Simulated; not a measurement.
**Ba on Mo(110): change of the work function**

How does Ba on the hollow site change the work function of Mo(110) as the layer fills?

Calculated with an electronic-structure code; plane-wave DFT, PBE, built-in PAW.

**1. Starting point**

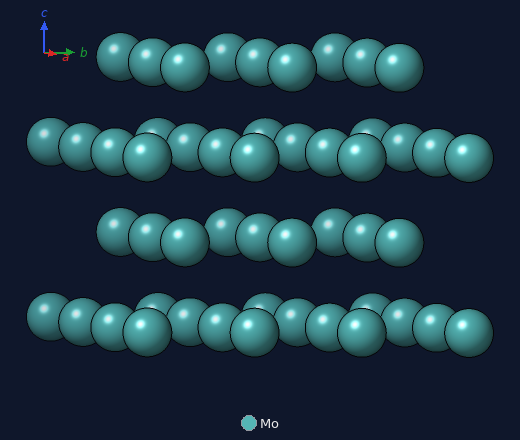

The cell as given, from the side, with the c axis up (molybdenum teal). 3×3×1 cells are drawn. Some periodic images of atoms are drawn too.

The cell holds 4 atoms: 4 Mo. Its edges and angles: a = 2.728 Å, b = 2.728 Å, c = 24.682 Å, α = 90.0°, β = 90.0°, γ = 70.5°. Vacuum lies along c.

**2. The clean slab**

The bare slab comes first, as the zero from which every change is counted. The two lowest layers are held at bulk places and the upper ones relax. The dipole correction removes the false field that a one-sided slab makes across the periodic vacuum, so each face gets a flat vacuum level of its own.

Input file input.yaml:

```yaml
crystal:
  lattice:
    - [2.2273863607, -1.575, 0.0]
    - [2.2273863607, 1.575, 0.0]
    - [0.0, 0.0, 24.6821590822]
  atoms:
    - { symbol: Mo, position: [0.0, 0.0, 0.3646358477] }
    - { symbol: Mo, position: [0.5, 0.5, 0.4548786159] }
    - { symbol: Mo, position: [0.0, 0.0, 0.5451213841] }
    - { symbol: Mo, position: [0.5, 0.5, 0.6353641523] }
kpoints:
  mp_grid: { grid: [12, 12, 1] }
hamiltonian:
  xc: pbe
scf:
  occupations: { method: fermi_dirac, width: 0.1 }
  convergence: { dr2_threshold: 1.0e-08 }
efield:
  axis: 3
  dipole_correction: true
  ramp_position: 0.97
  ramp_width: 0.06
relax:
  f_tol: 0.02
  max_steps: 60
  constraints: [{ sites: [0, 1] }]
output:
  write_potential: true
  write_density: true
  volumetric_format: npy
```

Run with:

```console
dft run input.yaml --threads 4 --pin off --max-ram 16384MiB --backend cpu --events-out ev --progress --plain --runs-dir out
```

Numbers of over 12 decimals in the logs are rounded to 6 here.

The log of the run:

```text
Engine: dft, aarch64-unknown-linux-gnu
Pseudopotentials: kind: paw
Pseudopotential: Mo, paw, valence charge 14, recommended cutoff 420 eV (normal), Mo.paw
Functional definition: PBE
  parameter kappa = 0.804
  parameter beta = 0.066725
  exchange = pbe_x(kappa = kappa, mu = beta*pi^2/3)
  correlation = pbe_c(beta = beta)
Crystal: 4 atoms, lattice volume = 173.177 Å³
Basis set: ecut = 420 eV, 3445 PW (Γ), exchange–correlation on 40×40×360 points (8 copies of the dense FFT grid, shifted against one another)
Bands: 34, of which v1, the nominal top of the filled ones, is band 28 counted from 1 (27 counted from 0)
Symmetry: 4 space group operations
k-points: 43 of 144
Non-local potential: Mo, projectors of the file, l = 0: 3, l = 1: 2, l = 2: 2, l = 3: 1
PAW form: soft (Blöchl's): semilocal exchange-correlation on the pseudo side does not see the compensation charge
PAW one-centre angular grid: Mo, 590 points (default); XC on 64 Gauss nodes
Initial density: superposition of atomic densities (neutral atoms: chi_scale 0, normalization atom), corrected by the library's trained network
Initial wavefunctions: pseudopotential atomic-orbital guess
Functional: x = pbe(κ = 0.804, μ = 0.219515), c = pbe(β = 0.066725)
SCF iter   1: F=—  HF=-19821.647128 eV  |F-HF|=—  |Δ(HF+E_count)|=         —  Δρ=3.78e-3  dr2=1.40e-1  ethr=1.77e-3  p=-0.000 e·Å  D=-4.77e-14 V/Å  ΔV_dip=0.00 eV  dr2_dipole=1.17e-6  V_vac-E_F(+/−)=4.86/4.86 eV  ⟨swp⟩=8.9  Hψ=15645  notcnv=0  defer=5
efield: sawtooth ramp at fractional position 0.9700 (set: `efield.ramp_position`, or a place that a band, a saddle search or an elastic batch's reference lends), width 0.0600; the density the first Hamiltonian is built on has a dipole p = -0.000 e·Å; the dipole correction subtracts the counter field D = -4.77e-14 V/Å, which shifts the + side's vacuum level by +0.00 eV against the − side's; the planar-averaged density in the ramp window peaks in size at 1.4e-5 e/Å³
automatic band count: the SCF goes on with 40 bands, as 34 were too few: the levels above may hold too much charge
preconditioner: auto → LDOS  [metal: Δε(μ)=0.026 eV  Ē_g=5.170 eV  σ=0.100 eV  W_gap=0.07  n_scr=16 (ndim 8)  ℏωp=13.8 eV  f_vac=0.563  D(μ)=3.57/eV (n_scr^D=14)  β→1.0]
SCF iter   2: F=—  HF=-19821.643445 eV  |F-HF|=—  |Δ(HF+E_count)|=   3.68e-3  Δρ=1.93e-3  dr2=1.96e-2  ethr=2.50e-4  p=0.000 e·Å  D=4.94e-6 V/Å  ΔV_dip=-0.00 eV  dr2_dipole=1.04e-6  V_vac-E_F(+/−)=4.70/4.70 eV  ⟨swp⟩=2.1  Hψ=2763  notcnv=0  defer=21
SCF iter   3: F=—  HF=-19821.641432 eV  |F-HF|=—  |Δ(HF+E_count)|=   2.01e-3  Δρ=5.02e-4  dr2=1.45e-3  ethr=3.50e-5  p=0.000 e·Å  D=3.71e-6 V/Å  ΔV_dip=-0.00 eV  dr2_dipole=1.26e-7  V_vac-E_F(+/−)=4.72/4.72 eV  ⟨swp⟩=2.2  Hψ=2388  notcnv=0  defer=21
SCF iter   4: F=—  HF=-19821.641192 eV  |F-HF|=—  |Δ(HF+E_count)|=   2.41e-4  Δρ=1.36e-4  dr2=7.48e-5  ethr=2.60e-6  p=0.000 e·Å  D=1.73e-6 V/Å  ΔV_dip=-0.00 eV  dr2_dipole=3.26e-8  V_vac-E_F(+/−)=4.71/4.71 eV  ⟨swp⟩=3.0  Hψ=2598  notcnv=0  defer=21
SCF iter   5: F=—  HF=-19821.641212 eV  |F-HF|=—  |Δ(HF+E_count)|=   2.06e-5  Δρ=3.96e-5  dr2=6.14e-6  ethr=1.34e-7  p=0.000 e·Å  D=1.84e-7 V/Å  ΔV_dip=-0.00 eV  dr2_dipole=7.59e-10  V_vac-E_F(+/−)=4.70/4.70 eV  ⟨swp⟩=2.6  Hψ=2473  notcnv=0  defer=21
SCF iter   6: F=—  HF=-19821.641292 eV  |F-HF|=—  |Δ(HF+E_count)|=   7.97e-5  Δρ=1.55e-5  dr2=8.69e-7  ethr=1.10e-8  p=-0.000 e·Å  D=-9.75e-8 V/Å  ΔV_dip=0.00 eV  dr2_dipole=2.59e-12  V_vac-E_F(+/−)=4.70/4.70 eV  ⟨swp⟩=2.1  Hψ=2413  notcnv=0  defer=21
SCF iter   7: F=—  HF=-19821.641293 eV  |F-HF|=—  |Δ(HF+E_count)|=   4.78e-7  Δρ=4.02e-6  dr2=7.38e-8  ethr=1.55e-9  p=-0.000 e·Å  D=-1.25e-7 V/Å  ΔV_dip=0.00 eV  dr2_dipole=3.69e-11  V_vac-E_F(+/−)=4.69/4.69 eV  ⟨swp⟩=2.1  Hψ=2303  notcnv=0  defer=21
SCF iter   8: F=-19821.641293 eV  HF=-19821.641293 eV  |F-HF|=4.27e-9  |Δ(HF+E_count)|=   8.39e-8  Δρ=1.47e-6  dr2=6.62e-9  ethr=1.79e-11  p=-0.000 e·Å  D=-2.43e-8 V/Å  ΔV_dip=0.00 eV  dr2_dipole=1.83e-12  V_vac-E_F(+/−)=4.69/4.69 eV  ⟨swp⟩=10.7  Hψ=11440  notcnv=0
SCF 1 converged in 8 iterations: F = -19821.641293 eV  dr2 = 6.62e-9
  greatest PAW one-centre occupation: 0.998 electrons in one spin orbital (limit 2), on the Mo atom at site 0 (counted from 0), in its partial waves of l = 0
relax step   1: F+E_penalty+E_count = -19821.64129266 eV  Δ(F+E_penalty+E_count) = +0.000e0 eV  max|allowed force component| = 6.071e-1 eV/Å  Δτ_max = 0.0000 Å  (8 SCF iters, accepted)
Bands: 40, of which v1, the nominal top of the filled ones, is band 28 counted from 1 (27 counted from 0)
Initial density: handed on by an earlier stage of this run
Initial wavefunctions: those handed on with the density
iter 1 solved again at ethr=6.81e-4 eV; its pass at ethr=3.10e-3 eV (dr2=3.81e-1 eV) is discarded
SCF iter   1: F=—  HF=-19821.655302 eV  |F-HF|=—  |Δ(HF+E_count)|=         —  Δρ=9.01e-3  dr2=3.79e-1  ethr=6.81e-4  p=0.000 e·Å  D=7.11e-7 V/Å  ΔV_dip=-0.00 eV  dr2_dipole=2.16e-3  V_vac-E_F(+/−)=4.71/4.71 eV  ⟨swp⟩=1.6  Hψ=6582  notcnv=0  defer=26
efield: sawtooth ramp at fractional position 0.9700 (set: `efield.ramp_position`, or a place that a band, a saddle search or an elastic batch's reference lends), width 0.0600; the density the first Hamiltonian is built on has a dipole p = 0.000 e·Å; the dipole correction subtracts the counter field D = 7.11e-7 V/Å, which shifts the + side's vacuum level by -0.00 eV against the − side's; the planar-averaged density in the ramp window peaks in size at 3.6e-6 e/Å³
preconditioner: auto → LDOS  [metal: Δε(μ)=0.032 eV  Ē_g=5.280 eV  σ=0.100 eV  W_gap=0.08  n_scr=16 (ndim 8)  ℏωp=13.8 eV  f_vac=0.569  D(μ)=3.64/eV (n_scr^D=14)  β→1.0]
SCF iter   2: F=—  HF=-19821.637650 eV  |F-HF|=—  |Δ(HF+E_count)|=   1.77e-2  Δρ=4.01e-3  dr2=1.08e-1  ethr=6.78e-4  p=0.007 e·Å  D=7.44e-3 V/Å  ΔV_dip=-0.18 eV  dr2_dipole=1.22e-3  V_vac-E_F(+/−)=4.51/4.69 eV  ⟨swp⟩=2.3  Hψ=2710  notcnv=0  defer=26
SCF iter   3: F=—  HF=-19821.629266 eV  |F-HF|=—  |Δ(HF+E_count)|=   8.38e-3  Δρ=1.79e-3  dr2=1.82e-2  ethr=1.92e-4  p=0.006 e·Å  D=6.37e-3 V/Å  ΔV_dip=-0.16 eV  dr2_dipole=2.87e-4  V_vac-E_F(+/−)=4.55/4.71 eV  ⟨swp⟩=2.4  Hψ=3010  notcnv=0  defer=26
SCF iter   4: F=—  HF=-19821.625514 eV  |F-HF|=—  |Δ(HF+E_count)|=   3.75e-3  Δρ=4.20e-4  dr2=7.00e-4  ethr=3.26e-5  p=0.007 e·Å  D=7.29e-3 V/Å  ΔV_dip=-0.18 eV  dr2_dipole=1.75e-5  V_vac-E_F(+/−)=4.52/4.70 eV  ⟨swp⟩=3.0  Hψ=2790  notcnv=0  defer=26
[...]
SCF iter   2: F=—  HF=-19821.665870 eV  |F-HF|=—  |Δ(HF+E_count)|=   3.93e-3  Δρ=2.32e-3  dr2=4.41e-2  ethr=1.98e-4  p=0.006 e·Å  D=6.20e-3 V/Å  ΔV_dip=-0.15 eV  dr2_dipole=3.08e-3  V_vac-E_F(+/−)=4.55/4.71 eV  ⟨swp⟩=2.0  Hψ=2812  notcnv=0  defer=26
SCF iter   3: F=—  HF=-19821.662933 eV  |F-HF|=—  |Δ(HF+E_count)|=   2.94e-3  Δρ=8.29e-4  dr2=4.40e-3  ethr=7.87e-5  p=0.006 e·Å  D=6.03e-3 V/Å  ΔV_dip=-0.15 eV  dr2_dipole=6.38e-4  V_vac-E_F(+/−)=4.55/4.70 eV  ⟨swp⟩=2.0  Hψ=2291  notcnv=0  defer=26
SCF iter   4: F=—  HF=-19821.662283 eV  |F-HF|=—  |Δ(HF+E_count)|=   6.51e-4  Δρ=2.74e-4  dr2=4.17e-4  ethr=7.86e-6  p=0.005 e·Å  D=5.31e-3 V/Å  ΔV_dip=-0.13 eV  dr2_dipole=6.02e-5  V_vac-E_F(+/−)=4.57/4.70 eV  ⟨swp⟩=3.5  Hψ=3106  notcnv=0  defer=26
SCF iter   5: F=—  HF=-19821.662246 eV  |F-HF|=—  |Δ(HF+E_count)|=   3.68e-5  Δρ=7.82e-5  dr2=1.95e-5  ethr=7.45e-7  p=0.005 e·Å  D=5.03e-3 V/Å  ΔV_dip=-0.12 eV  dr2_dipole=1.51e-6  V_vac-E_F(+/−)=4.57/4.70 eV  ⟨swp⟩=2.5  Hψ=2546  notcnv=0  defer=26
SCF iter   6: F=—  HF=-19821.662253 eV  |F-HF|=—  |Δ(HF+E_count)|=   7.25e-6  Δρ=2.97e-5  dr2=1.84e-6  ethr=3.47e-8  p=0.005 e·Å  D=4.92e-3 V/Å  ΔV_dip=-0.12 eV  dr2_dipole=6.05e-9  V_vac-E_F(+/−)=4.57/4.70 eV  ⟨swp⟩=2.1  Hψ=2333  notcnv=0  defer=26
SCF iter   7: F=—  HF=-19821.662328 eV  |F-HF|=—  |Δ(HF+E_count)|=   7.45e-5  Δρ=1.27e-5  dr2=5.17e-7  ethr=3.28e-9  p=0.005 e·Å  D=4.84e-3 V/Å  ΔV_dip=-0.12 eV  dr2_dipole=2.83e-8  V_vac-E_F(+/−)=4.58/4.70 eV  ⟨swp⟩=2.1  Hψ=2436  notcnv=0  defer=26
SCF iter   8: F=—  HF=-19821.662328 eV  |F-HF|=—  |Δ(HF+E_count)|=   8.29e-8  Δρ=2.78e-6  dr2=3.22e-8  ethr=9.24e-10  p=0.005 e·Å  D=4.83e-3 V/Å  ΔV_dip=-0.12 eV  dr2_dipole=1.60e-9  V_vac-E_F(+/−)=4.58/4.70 eV  ⟨swp⟩=2.8  Hψ=3061  notcnv=0  defer=26
SCF iter   9: F=-19821.662328 eV  HF=-19821.662328 eV  |F-HF|=6.62e-9  |Δ(HF+E_count)|=   1.90e-8  Δρ=8.02e-7  dr2=1.26e-9  ethr=1.79e-11  p=0.005 e·Å  D=4.82e-3 V/Å  ΔV_dip=-0.12 eV  dr2_dipole=8.06e-15  V_vac-E_F(+/−)=4.58/4.70 eV  ⟨swp⟩=10.1  Hψ=11130  notcnv=0
SCF 3 converged in 9 iterations: F = -19821.662328 eV  dr2 = 1.26e-9
relax step   3: F+E_penalty+E_count = -19821.66232783 eV  Δ(F+E_penalty+E_count) = -2.104e-2 eV  max|allowed force component| = 1.718e-1 eV/Å  Δτ_max = 0.0695 Å  (9 SCF iters, accepted)
SCF iter   1: F=—  HF=-19821.663916 eV  |F-HF|=—  |Δ(HF+E_count)|=         —  Δρ=8.39e-4  dr2=3.50e-3  ethr=6.23e-5  p=0.005 e·Å  D=4.82e-3 V/Å  ΔV_dip=-0.12 eV  dr2_dipole=1.17e-4  V_vac-E_F(+/−)=4.57/4.69 eV  ⟨swp⟩=2.4  Hψ=3395  notcnv=0  defer=26
efield: sawtooth ramp at fractional position 0.9700 (set: `efield.ramp_position`, or a place that a band, a saddle search or an elastic batch's reference lends), width 0.0600; the density the first Hamiltonian is built on has a dipole p = 0.005 e·Å; the dipole correction subtracts the counter field D = 4.82e-3 V/Å, which shifts the + side's vacuum level by -0.12 eV against the − side's; the planar-averaged density in the ramp window peaks in size at 4.2e-6 e/Å³
preconditioner: auto → LDOS  [metal: Δε(μ)=0.010 eV  Ē_g=5.198 eV  σ=0.100 eV  W_gap=0.02  n_scr=16 (ndim 8)  ℏωp=13.8 eV  f_vac=0.567  D(μ)=3.47/eV (n_scr^D=14)  β→1.0]
SCF iter   2: F=—  HF=-19821.663778 eV  |F-HF|=—  |Δ(HF+E_count)|=   1.38e-4  Δρ=4.26e-4  dr2=1.37e-3  ethr=6.24e-6  p=0.004 e·Å  D=4.06e-3 V/Å  ΔV_dip=-0.10 eV  dr2_dipole=2.10e-5  V_vac-E_F(+/−)=4.60/4.70 eV  ⟨swp⟩=2.0  Hψ=2569  notcnv=0  defer=26
SCF iter   3: F=—  HF=-19821.663680 eV  |F-HF|=—  |Δ(HF+E_count)|=   9.75e-5  Δρ=1.70e-4  dr2=1.67e-4  ethr=2.44e-6  p=0.004 e·Å  D=4.18e-3 V/Å  ΔV_dip=-0.10 eV  dr2_dipole=3.14e-6  V_vac-E_F(+/−)=4.59/4.69 eV  ⟨swp⟩=2.0  Hψ=2242  notcnv=0  defer=26
SCF iter   4: F=—  HF=-19821.663648 eV  |F-HF|=—  |Δ(HF+E_count)|=   3.23e-5  Δρ=4.02e-5  dr2=5.53e-6  ethr=2.98e-7  p=0.004 e·Å  D=4.07e-3 V/Å  ΔV_dip=-0.10 eV  dr2_dipole=5.62e-7  V_vac-E_F(+/−)=4.60/4.70 eV  ⟨swp⟩=3.4  Hψ=3040  notcnv=0  defer=26
SCF iter   5: F=—  HF=-19821.663725 eV  |F-HF|=—  |Δ(HF+E_count)|=   7.67e-5  Δρ=1.23e-5  dr2=5.71e-7  ethr=9.88e-9  p=0.004 e·Å  D=3.99e-3 V/Å  ΔV_dip=-0.10 eV  dr2_dipole=4.19e-8  V_vac-E_F(+/−)=4.60/4.70 eV  ⟨swp⟩=2.7  Hψ=2627  notcnv=0  defer=26
SCF iter   6: F=—  HF=-19821.663725 eV  |F-HF|=—  |Δ(HF+E_count)|=   2.10e-7  Δρ=3.79e-6  dr2=5.79e-8  ethr=1.02e-9  p=0.004 e·Å  D=3.95e-3 V/Å  ΔV_dip=-0.10 eV  dr2_dipole=2.24e-9  V_vac-E_F(+/−)=4.60/4.70 eV  ⟨swp⟩=2.3  Hψ=2351  notcnv=0  defer=26
SCF iter   7: F=-19821.663725 eV  HF=-19821.663725 eV  |F-HF|=3.88e-9  |Δ(HF+E_count)|=   3.93e-8  Δρ=1.56e-6  dr2=8.52e-9  ethr=1.79e-11  p=0.004 e·Å  D=3.94e-3 V/Å  ΔV_dip=-0.10 eV  dr2_dipole=2.54e-10  V_vac-E_F(+/−)=4.60/4.70 eV  ⟨swp⟩=10.8  Hψ=11535  notcnv=0
SCF 4 converged in 7 iterations: F = -19821.663725 eV  dr2 = 8.52e-9
relax step   4: F+E_penalty+E_count = -19821.66372504 eV  Δ(F+E_penalty+E_count) = -1.397e-3 eV  max|allowed force component| = 6.160e-3 eV/Å  Δτ_max = 0.0105 Å  (7 SCF iters, accepted)
NSCF: frozen V_eff on 43 k-points
the band table was solved once a step of the walk had ended and its energy, with any forces and stress, was formed, with the checks that follow a solve (8320 applications of the Hamiltonian). They found nothing against the state; the energy, forces and stress were not computed again (output.eigenvalues in the input reference)
SCF converged after 7 iterations
Free energy (F): -19821.663725 eV
Harris-Foulkes:  -19821.663725 eV  (|F-HF|=3.88e-9)
Internal energy: -19821.546906 eV  (E = F + TS)
E sigma→0 (E₀):  -19821.605316 eV
Entropy (-TS):   -0.116819 eV (-29.205 meV/atom)
Fermi energy:    4.749028 eV
Dipole field:    D = 0.003959 V/Å  (p = 0.003789 e·Å, saw-weighted, corrected)
Work function:   Φ+ = 4.5981 eV   Φ− = 4.6959 eV
Levels:          The Fermi level and band energies are counted from a zero that moves with the ramp; work functions are not
--- Per-component energies (eV) ---
  E_band       = -1128.803101
  E_kinetic    = 1758.636077
  E_local      = -73076.344926  (includes V_loc(G=0)·N_el)
  E_nonlocal   = 573.008626
  E_hartree    = 35551.714988
  E_xc         = -730.509318
  E_vxc        = -911.323818  (∫ρ·V_xc dr)
  E_paw        = -12805.328642  (= ΣΔE_a)
  E_vpaw       = -576.218629  (= ΣTr[D̂ρ^β])
  E_aug_tail   = 0.000170  (compensation charges beyond the density's cutoff)
  E_efield     = 0.000007  (sawtooth field / dipole correction)
  E_vefield    = 0.002053  (∫n·V_field dr)
  E_ewald      = 28907.276112
  E_smearing   = -0.116819  (= −TS)
  E_closure    = -0.000000  (closes the sum)
  Σ components = -19821.663725   (vs F -19821.663725, Δ=0.00e0)
--- Forces (eV/Å), atoms counted from 1 ---
  atom   1  Mo     0.00000000     0.00000000     0.48968382
  atom   2  Mo     0.00000000    -0.00000000    -0.48732685
  atom   3  Mo     0.00000000    -0.00000000    -0.00615989
  atom   4  Mo     0.00000000     0.00000000     0.00374740
  max |Σ_I F_I| component: 5.55e-5 eV/Å
--- Band table (eV; the first three rows and the last of 43) ---
  k-point 0: bands = [... 24 lower, 3.2679, 3.3587, 3.5222, 3.7666, 4.8655, 5.1015, 5.8499, 5.9160, ... 8 higher]
  k-point 1: bands = [... 24 lower, 3.1262, 3.2374, 3.5562, 3.9741, 4.5550, 5.1890, 5.4643, 5.7715, ... 8 higher]
  k-point 2: bands = [... 24 lower, 2.9540, 3.0742, 3.7021, 3.9784, 4.4501, 4.6794, 5.6510, 5.7078, ... 8 higher]
  k-point 42: bands = [... 24 lower, 3.2412, 5.2680, 5.2859, 5.5507, 5.7353, 6.1980, 7.4154, 7.7054, ... 8 higher]
--- Relaxed structure (4 steps of the walk, 3 accepted, 0 SCFs on fresh bases) ---
  F+E_penalty+E_count = -19821.66372504 eV   max|allowed force component| = 6.160e-3 eV/Å
  atoms:
    - { symbol: Mo, position: [0.0, 0.0, 0.364636] }
    - { symbol: Mo, position: [0.500000, 0.500000, 0.454879] }
    - { symbol: Mo, position: [-3.9180990042764115e-19, 3.9180990042764115e-19, 0.546022] }
    - { symbol: Mo, position: [0.500000, 0.500000, 0.632974] }
```

Wall time 24 s (4 threads of Arm Neoverse V1, shared host); peak memory 0.59 GiB; 96 s of CPU time.

The steps of the relaxation:

| step | energy less that of the first step (eV) | largest force component (eV/Å) |
| --- | --- | --- |
| 1 | 0.0000 | 0.6071 |
| 2 | 0.0156 | 0.8030 |
| 3 | -0.0210 | 0.1718 |
| 4 | -0.0224 | 0.0062 |

Relaxation step 2 was tried and not accepted.

The run keeps the 4 symmetry operations that it works with, so distortions that break them were not tested.

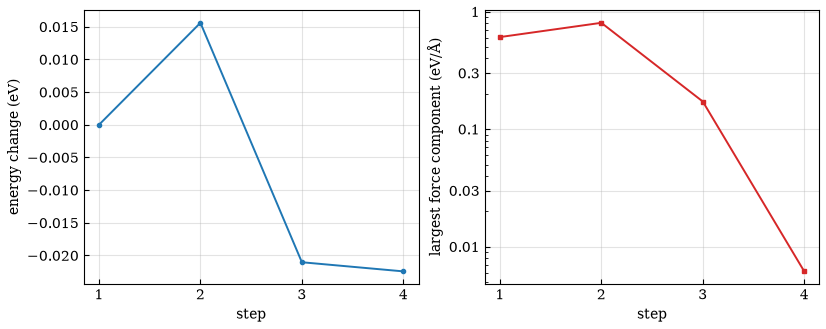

Energy and largest force along the relaxation.

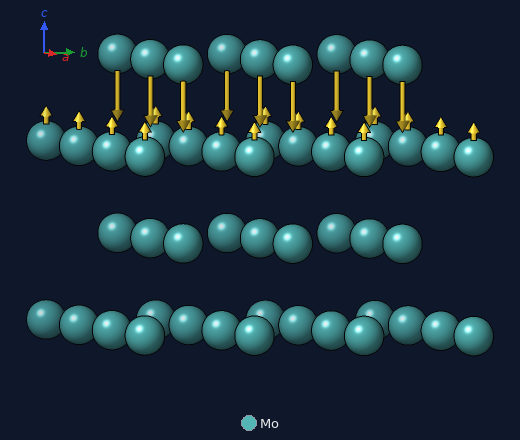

Displacements in the relaxation, exaggerated; the longest in the cell stands for 0.06 Å. 3×3×1 cells are drawn. Some periodic images of atoms are drawn too.

The atoms that moved most (Å):

| atom | dx | dy | dz | length |
| --- | --- | --- | --- | --- |
| Mo4 | 0.000 | 0.000 | -0.059 | 0.059 |
| Mo3 | 0.000 | 0.000 | 0.022 | 0.022 |

Final coordinates:

```xyz
4
Lattice="2.2274 -1.5750 0.0000 2.2274 1.5750 0.0000 0.0000 0.0000 24.6822" Properties=species:S:1:pos:R:3
Mo    0.0000    0.0000    9.0000
Mo    2.2274    0.0000   11.2274
Mo    0.0000    0.0000   13.4770
Mo    2.2274    0.0000   15.6232
```

This step gave:

```
energy at zero smearing        : -19821.6053 eV
work function, upper face      : 4.598 eV
work function, lower face      : 4.696 eV
dipole along the normal        : 0.003789 e·Å
step between the vacuum levels : -0.09771 eV
```

Running mean over 2.227 Å of the planar mean; the ramp of the sawtooth is left out. Table of electron's electrostatic potential energy less the Fermi level by z:

| z (Å) | electron's electrostatic potential energy less the Fermi level (eV) |
| --- | --- |
| 4 | 4.69 |
| 6 | 4.55 |
| 8 | -5.98 |
| 10 | -12.7 |
| 12 | -12.7 |
| 14 | -13.4 |
| 16 | -11.5 |
| 18 | 3.99 |
| 20 | 4.59 |

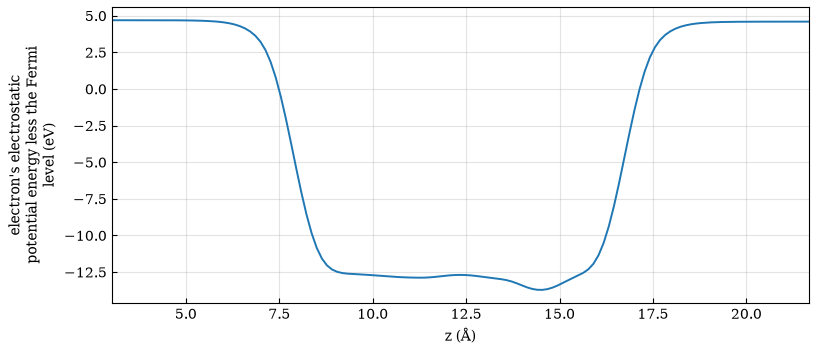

Electron's electrostatic potential energy less the Fermi level, plotted against z.

The relaxation took 4 steps and lowered the energy by 0.022 eV; the largest force on the free atoms ends at 0.0062 eV/Å.

The work function of the upper face is 4.60 eV.

[end of part 1 of 4]

[Logs are printed without paths, hosts, clocks, repeated set-up lines and the standing remarks that a program may print on its own settings, such as how far it seeks lower states.]

[Hosts, paths, dates, database ids (printed as entryN), source tags and the programs' standing remarks are cut or masked in the printed files.]

[Maps of the electrostatic potential energy from the program leave out the sawtooth potential of an applied field or a dipole correction, so their vacuum need not be flat; planar profiles and work functions include it.]
